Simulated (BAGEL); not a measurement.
# GeNH4O (SMILES [NH][GeH2][OH]) at UHF/def2-SVPD (density fitting with qzvpp-jkfit)

Aim: the vertical electron affinity of GeNH4O at UHF/def2-SVPD (density fitting with qzvpp-jkfit), from 2 runs. 

The results are computed with BAGEL 1.2.2.

3 further runs of the same task are left out: 2 that didn't finish, 1 set aside as unsound or not needed. Runs told in other sessions of the task aren't counted.

## (1) The molecule

GeNH4O has 7 atoms, charge 0, and is taken as a doublet. As SMILES, `[NH][GeH2][OH]`. The coordinates come from a PBE0-D4/def2-TZVP relaxation. This is one conformer, not always the lowest.

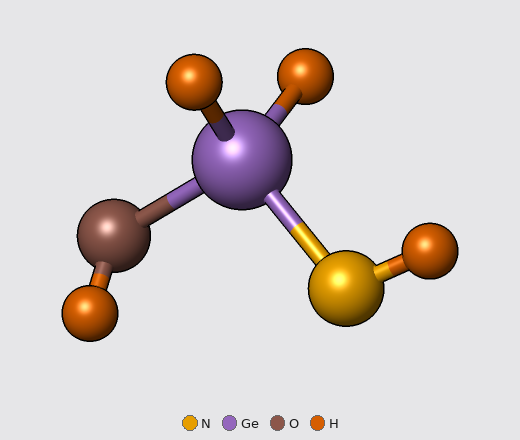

Viewed from a chosen angle; nitrogen amber, germanium purple, oxygen brown, hydrogen orange.

## (2) The energy at UHF/def2-SVPD (density fitting with qzvpp-jkfit)

Input file job.json:

```json
{ "bagel" : [

{
  "title" : "molecule",
  "basis" : "def2-svpd.json",
  "df_basis" : "qzvpp-jkfit",
  "angstrom" : true,
  "geometry" : [
    { "atom" : "N", "xyz" : [      -1.180000,      -0.629600,      -0.704300 ] },
    { "atom" : "Ge", "xyz" : [       0.091800,       0.357900,       0.227300 ] },
    { "atom" : "O", "xyz" : [       1.488100,      -0.708500,       0.454200 ] },
    { "atom" : "H", "xyz" : [      -2.073700,      -0.127300,      -0.724700 ] },
    { "atom" : "H", "xyz" : [       0.468500,       1.575300,      -0.644200 ] },
    { "atom" : "H", "xyz" : [      -0.348300,       0.758200,       1.642900 ] },
    { "atom" : "H", "xyz" : [       1.614800,      -1.294000,      -0.296700 ] }
  ]
},

{
  "title" : "uhf",
  "charge" : 0,
  "nopen" : 1
},

{
  "title" : "print",
  "file" : "orbitals.molden",
  "orbitals" : true
}

]}
```

The basis set def2-SVPD is read from a file made from the Basis Set Exchange's data (not shown).

The run is started by

```console
BAGEL_NUM_THREADS=1 BAGEL job.json > job.out
```

Output:

```text
* using 1 threads per process

  ===============================================================
  ===============================================================

  *** Geometry ***

  { "atom" : "N", "xyz" : [     -2.229877,     -1.189772,     -1.330934 ] },
  { "atom" : "Ge", "xyz" : [      0.173477,      0.676333,      0.429535 ] },
  { "atom" : "O", "xyz" : [      2.812101,     -1.338871,      0.858314 ] },
  { "atom" : "H", "xyz" : [     -3.918725,     -0.240562,     -1.369485 ] },
  { "atom" : "H", "xyz" : [      0.885337,      2.976886,     -1.217362 ] },
  { "atom" : "H", "xyz" : [     -0.658192,      1.432790,      3.104631 ] },
  { "atom" : "H", "xyz" : [      3.051530,     -2.445306,     -0.560682 ] },

  Number of auxiliary basis functions:      492

  Since a DF basis is specified, we compute 2- and 3-index integrals:
    o Being stored without compression. Storage requirement is 0.050 GB

  Number of basis functions:      113
  Number of electrons      :       51

    * METHOD: MOLECULE                             0.28

  *** Open-shell HF ***

  === Nuclear Repulsion ===
   203.9485575824

      * DIIS with orbital gradients will be used.

  === UHF iteration (def2-svpd.json) ===
      0      -2206.20709287          0.04565816           0.25
      1      -2206.41768810          0.03789858           0.25
      2      -2206.54364995          0.02347029           0.24
      3      -2206.62819937          0.00231774           0.24
      4      -2206.63062555          0.00097301           0.25
      5      -2206.63116265          0.00029770           0.24
      6      -2206.63128488          0.00009373           0.26
      7      -2206.63132966          0.00005283           0.26
      8      -2206.63134406          0.00003270           0.25
      9      -2206.63135285          0.00001700           0.26
     10      -2206.63135426          0.00001072           0.26
     11      -2206.63135447          0.00000748           0.25
     12      -2206.63135454          0.00000628           0.26
     13      -2206.63135466          0.00000515           0.25
     14      -2206.63135479          0.00000336           0.25
     15      -2206.63135483          0.00000185           0.25
     16      -2206.63135484          0.00000103           0.24
     17      -2206.63135485          0.00000061           0.24
     18      -2206.63135486          0.00000032           0.25
     19      -2206.63135486          0.00000016           0.25
     20      -2206.63135486          0.00000006           0.24
     21      -2206.63135486          0.00000003           0.26
     22      -2206.63135486          0.00000002           0.26
     23      -2206.63135486          0.00000001           0.25
    * SCF iteration converged.

    * S^2 (UHF) is 0.7608

    * Permanent dipole moment:
           (    0.555495,    -0.588622,     0.250723) a.u.

    * METHOD: UHF                                  6.28

    * METHOD: PRINT                                0.02

  ===============================================================
```

Run time: 6.9 s. Hardware: 1 thread of Arm Neoverse V2, shared host; peak memory 0.16 GiB.

## (3) The singlet anion, same level

Input file hf.json:

```json
{ "bagel": [

{
  "title": "molecule",
  "basis": "def2-svpd.json",
  "df_basis": "qzvpp-jkfit",
  "angstrom": "true",
  "geometry": [
    { "atom": "N", "xyz": [   -1.180000,   -0.629600,   -0.704300 ] },
    { "atom": "Ge", "xyz": [    0.091800,    0.357900,    0.227300 ] },
    { "atom": "O", "xyz": [    1.488100,   -0.708500,    0.454200 ] },
    { "atom": "H", "xyz": [   -2.073700,   -0.127300,   -0.724700 ] },
    { "atom": "H", "xyz": [    0.468500,    1.575300,   -0.644200 ] },
    { "atom": "H", "xyz": [   -0.348300,    0.758200,    1.642900 ] },
    { "atom": "H", "xyz": [    1.614800,   -1.294000,   -0.296700 ] }
  ]
},
{ "title": "hf", "charge": -1 },
{ "title": "print", "file": "orbitals.molden", "orbitals": "true" }

]}
```

The basis set def2-SVPD is read from a file made from the Basis Set Exchange's data (not shown).

The run is started by

```console
BAGEL_NUM_THREADS=1 BAGEL hf.json > hf.out
```

Output:

```text
* using 1 threads per process

  ===============================================================
  ===============================================================

  *** Geometry ***

  { "atom" : "N", "xyz" : [     -2.229877,     -1.189772,     -1.330934 ] },
  { "atom" : "Ge", "xyz" : [      0.173477,      0.676333,      0.429535 ] },
  { "atom" : "O", "xyz" : [      2.812101,     -1.338871,      0.858314 ] },
  { "atom" : "H", "xyz" : [     -3.918725,     -0.240562,     -1.369485 ] },
  { "atom" : "H", "xyz" : [      0.885337,      2.976886,     -1.217362 ] },
  { "atom" : "H", "xyz" : [     -0.658192,      1.432790,      3.104631 ] },
  { "atom" : "H", "xyz" : [      3.051530,     -2.445306,     -0.560682 ] },

  Number of auxiliary basis functions:      492

  Since a DF basis is specified, we compute 2- and 3-index integrals:
    o Being stored without compression. Storage requirement is 0.050 GB

  Number of basis functions:      113
  Number of electrons      :       51

    * METHOD: MOLECULE                             0.26

  *** RHF ***

  === Nuclear Repulsion ===
   203.9485575824

      * DIIS with orbital gradients will be used.

  === RHF iteration (def2-svpd.json) ===
      0      -2206.18557264          0.02597064           0.12
      1      -2206.30684616          0.02451765           0.11
      2      -2206.62359206          0.00205698           0.12
      3      -2206.62568760          0.00125278           0.12
      4      -2206.62663099          0.00014987           0.12
      5      -2206.62665892          0.00004533           0.12
      6      -2206.62666202          0.00001548           0.12
      7      -2206.62666248          0.00000488           0.12
      8      -2206.62666251          0.00000253           0.13
      9      -2206.62666252          0.00000098           0.13
     10      -2206.62666252          0.00000050           0.13
     11      -2206.62666252          0.00000022           0.13
     12      -2206.62666252          0.00000012           0.12
     13      -2206.62666252          0.00000005           0.12
     14      -2206.62666252          0.00000002           0.13
     15      -2206.62666252          0.00000001           0.13
     16      -2206.62666252          0.00000001           0.13
    * SCF iteration converged.

    * Permanent dipole moment:
           (   -1.078679,    -1.003004,    -0.599260) a.u.

    * METHOD: HF                                   2.38

    * METHOD: PRINT                                0.02

  ===============================================================
```

Wall time 2.8 s (1 thread of Arm Neoverse V2, shared host); peak memory 0.16 GiB.

## (4) What came out

Level: UHF/def2-SVPD (density fitting with qzvpp-jkfit).

| quantity | value |
| --- | --- |
| doublet GeNH4O: total energy | -2206.63135 Eh |
| doublet GeNH4O: dipole moment | 2.15 D |
| doublet GeNH4O: ⟨S²⟩ | 0.761 |
| singlet anion: total energy | -2206.62666 Eh |
| singlet anion: HOMO energy | -2.54 eV |
| singlet anion: LUMO energy | 6.17 eV |
| singlet anion: HOMO–LUMO gap (to an unbound level, set by the basis) | 8.70 eV |
| vertical electron affinity (to the singlet anion) | -0.128 eV |

In words: The anion lies 0.13 eV (2.9 kcal/mol) above the neutral: the electron isn't bound at this level, and such a value depends on the basis. Hartree–Fock misses the correlation that binds many anions.
